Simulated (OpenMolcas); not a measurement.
# One shape, several levels: AlH (SMILES [AlH])

Aim: a comparison of 6 runs (UHF/6-311G, B3LYP/6-311G, M06-2X/6-311G, SVWN5/6-311G, UPBE/6-311G, MP2/6-311G) of AlH. 

Program for the calculation: OpenMolcas 26.06.

1 further run of the same task is left out (set aside as unsound or not needed).

## Step 1: The molecule

AlH: 2 atoms, total charge 0, spin state singlet. SMILES: `[AlH]`. The Al1–H2 distance was set to 2.017 Å, away from the relaxed value.

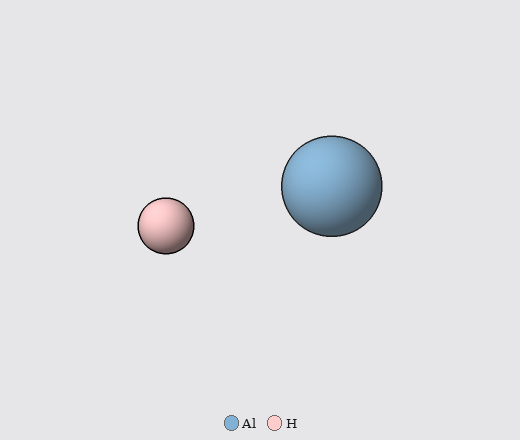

The structure, seen from a chosen angle (aluminium light blue, hydrogen pink).

## Step 2: The energy at UHF/6-311G (run 1)

mol.xyz reads:

```xyz
2

Al     0.000000     0.000000    -0.403330
H      0.000000     0.000000     1.613470
```

mol.input reads:

```
>>> EXPORT MOLCAS_PRINT=2

&GATEWAY
 BasLib = $CurrDir
 Coord = mol.xyz
 Basis = 6-311G
 Group = NoSym

&SEWARD

&SCF
 UHF
 Thresholds = 1e-10 1e-07 1e-07 1e-05
 Scramble = 0.25
 PrOrbitals = 1 1
```

The basis set 6-311G is read from a file made from the Basis Set Exchange's data (not shown).

On the command line:

```sh
$ export MOLCAS_MEM=1860
$ pymolcas mol.input > mol.log
```

Log:

```text
--- Start Module: gateway ---
[...]
--- Stop Module: gateway /rc=_RC_ALL_IS_WELL_ ---
--- Start Module: seward ---
[...]
      Basis functions           24
--- Stop Module: seward /rc=_RC_ALL_IS_WELL_ ---
--- Start Module: scf ---
[...]
       Convergence after  22 Iterations
[...]
::    Total SCF energy                               -242.4295975319
[...]
      Total spin, S                                    -0.0000000000
[...]
      Total electronic charge=   14.000000
      Total            charge=   -0.000000
[...]
      Dipole Moment (debye):
      Origin of the operator (angstrom)=    0.0000    0.0000   -0.3307
                   X= -4.1392E-07               Y= -1.7818E-07               Z= -1.6195E+00           Total=  1.6195E+00
      Quadrupole Moment (debye*angstrom):
[...]
--- Stop Module: scf /rc=_RC_ALL_IS_WELL_ ---
[...]
```

Run time: 1.9 s. Hardware: 1 thread of Arm Neoverse V1, shared host; peak memory 0.37 GiB.

## Step 3: The energy at B3LYP/6-311G (run 2)

mol.xyz is that of step 2.

mol.input reads:

```
&gateway
 baslib = $CurrDir
 coord = mol.xyz
 basis = 6-311G
 group = NoSym

&seward
 gridinput
 Grid=UltraFine
 End of Grid

&scf
 ksdft = B3LYP
 thresholds = 1e-10 1e-07 1e-07 1e-05
 prorbitals = 1 1
```

The basis set 6-311G is read from a file made from the Basis Set Exchange's data (not shown).

On the command line:

```sh
$ export MOLCAS_MEM=1860
$ pymolcas mol.input > mol.log
```

Log:

```text
--- Start Module: gateway ---
[...]
--- Stop Module: gateway /rc=_RC_ALL_IS_WELL_ ---
--- Start Module: seward ---
[...]
      Basis functions           24
--- Stop Module: seward /rc=_RC_ALL_IS_WELL_ ---
--- Start Module: scf ---
[...]
       Convergence after  11 Iterations
[...]
::    Total KS-DFT energy                            -242.9843535531
[...]
      Total spin, S                                     0.0000000000
[...]
      Total electronic charge=   14.000000
      Total            charge=   -0.000000
[...]
      Dipole Moment (debye):
      Origin of the operator (angstrom)=    0.0000    0.0000   -0.3307
                   X= -4.4238E-15               Y=  1.1326E-15               Z= -1.5920E+00           Total=  1.5920E+00
      Quadrupole Moment (debye*angstrom):
[...]
--- Stop Module: scf /rc=_RC_ALL_IS_WELL_ ---
[...]
```

It took 3.3 s on 1 thread of Arm Neoverse V1, shared host; peak memory 0.37 GiB.

## Step 4: A single-point energy at M06-2X/6-311G (run 3)

mol.xyz is that of step 3.

mol.input reads:

```
* AlH Kohn-Sham DFT

&GATEWAY
 BasLib=$CurrDir
 Coord=mol.xyz
 Basis=6-311G
 Group=NoSym

&SEWARD
 GridInput
 Grid=UltraFine
 End of Grid

&SCF
 KSDFT=M062X
 Thresholds=1e-10 1e-07 1e-07 1e-05
 PrOrbitals=1 1
```

The basis set 6-311G is read from a file made from the Basis Set Exchange's data (not shown).

On the command line:

```sh
$ export MOLCAS_MEM=1860
$ pymolcas mol.input > mol.log
```

Log:

```text
--- Start Module: gateway ---
[...]
--- Stop Module: gateway /rc=_RC_ALL_IS_WELL_ ---
--- Start Module: seward ---
[...]
      Basis functions           24
--- Stop Module: seward /rc=_RC_ALL_IS_WELL_ ---
--- Start Module: scf ---
[...]
       Convergence after  10 Iterations
[...]
::    Total KS-DFT energy                            -242.9333622045
[...]
      Total spin, S                                     0.0000000000
[...]
      Total electronic charge=   14.000000
      Total            charge=   -0.000000
[...]
      Dipole Moment (debye):
      Origin of the operator (angstrom)=    0.0000    0.0000   -0.3307
                   X= -4.7071E-15               Y=  7.2237E-16               Z= -1.7690E+00           Total=  1.7690E+00
      Quadrupole Moment (debye*angstrom):
[...]
--- Stop Module: scf /rc=_RC_ALL_IS_WELL_ ---
[...]
```

It took 3.3 s on 1 thread of Arm Neoverse V1, shared host; peak memory 0.37 GiB.

Runs 4 to 5 aren't shown in full; the table further down has their settings and results.

## Step 5: The energy at MP2/6-311G (run 6)

mol.xyz is that of step 4.

mol.inp reads:

```
&GATEWAY
BasLib=$CurrDir
Coord=mol.xyz
Basis=6-311G
Group=NoSym
&SEWARD
&SCF
Thresholds=1e-10 1e-07 1e-07 1e-05
PrOrbitals=1 1
&MBPT2
Frozen=5
```

The basis set 6-311G is read from a file made from the Basis Set Exchange's data (not shown).

On the command line:

```sh
$ export MOLCAS_MEM=1860
$ pymolcas mol.inp > mol.log
```

Log:

```text
--- Start Module: gateway ---
[...]
--- Stop Module: gateway /rc=_RC_ALL_IS_WELL_ ---
[...]
      Basis functions           24
[...]
--- Start Module: scf ---
[...]
       Convergence after   9 Iterations
[...]
::    Total SCF energy                               -242.4295975319
[...]
      Total spin, S                                     0.0000000000
[...]
      Total electronic charge=   14.000000
      Total            charge=   -0.000000
[...]
      Dipole Moment (debye):
      Origin of the operator (angstrom)=    0.0000    0.0000   -0.3307
                   X= -4.4138E-15               Y=  1.3982E-15               Z= -1.6195E+00           Total=  1.6195E+00
      Quadrupole Moment (debye*angstrom):
[...]
--- Stop Module: scf /rc=_RC_ALL_IS_WELL_ ---
--- Start Module: mbpt2 ---
[...]
WARNING!
Default frozen orbitals as non valence orbitals is overwritten by user input.
Default values:   2
[...]
       Reference weight ( Cref**2 )         =        0.97231
::    Total MBPT2 energy                             -242.4632663889
[...]
      Total MBPT2 calculations                           0.02      0.03
--- Stop Module: mbpt2 /rc=_RC_ALL_IS_WELL_ ---
[...]
```

Wall time 1.6 s (1 thread of Arm Neoverse V1, shared host); peak memory 0.37 GiB.

## Step 6: Overview of the runs

```csv
run,level,scramble,integration grid,energy (Eh),dipole moment (D) of the reference,HOMO energy (eV),LUMO energy (eV),wall time
1,UHF/6-311G,0.25,–,-242.429598,1.62,-7.91,0.40,1.9 s
2,B3LYP/6-311G,–,UltraFine,-242.984354,1.59,-5.72,-2.20,3.3 s
3,M06-2X/6-311G,–,UltraFine,-242.933362,1.77,-6.67,-1.36,3.3 s
4,SVWN5/6-311G,–,UltraFine,-241.895673,1.38,-4.99,-2.88,2.7 s
5,UPBE/6-311G,0.25,UltraFine,-242.819027,1.40,-4.97,-2.77,4.5 s
6,MP2/6-311G,–,–,-242.463266,1.62,-7.91,0.40,1.6 s
```

## Step 7: Outcome

```
                                          quantity          value
                               run 6: total energy  -242.46327 Eh
         run 6: dipole moment (mean-field density)         1.62 D
        run 6: HOMO energy (Hartree–Fock orbitals)       -7.91 eV
        run 6: LUMO energy (Hartree–Fock orbitals)        0.40 eV
      run 6: HOMO–LUMO gap (Hartree–Fock orbitals)        8.31 eV
run 6: correlation energy (5 core orbitals frozen)      -33.7 mEh
```

Over runs 1, 2, 3, 4, 5 the dipole moment (its size) runs from 1.38 D (SVWN5/6-311G) to 1.77 D (M06-2X/6-311G). Over runs 1, 2, 3, 4, 5 the HOMO–LUMO gap runs from 2.11 eV (SVWN5/6-311G) to 8.31 eV (UHF/6-311G). Totals of different functionals can't be ranked against each other. All runs together took 17 s, the longest 4.5 s.
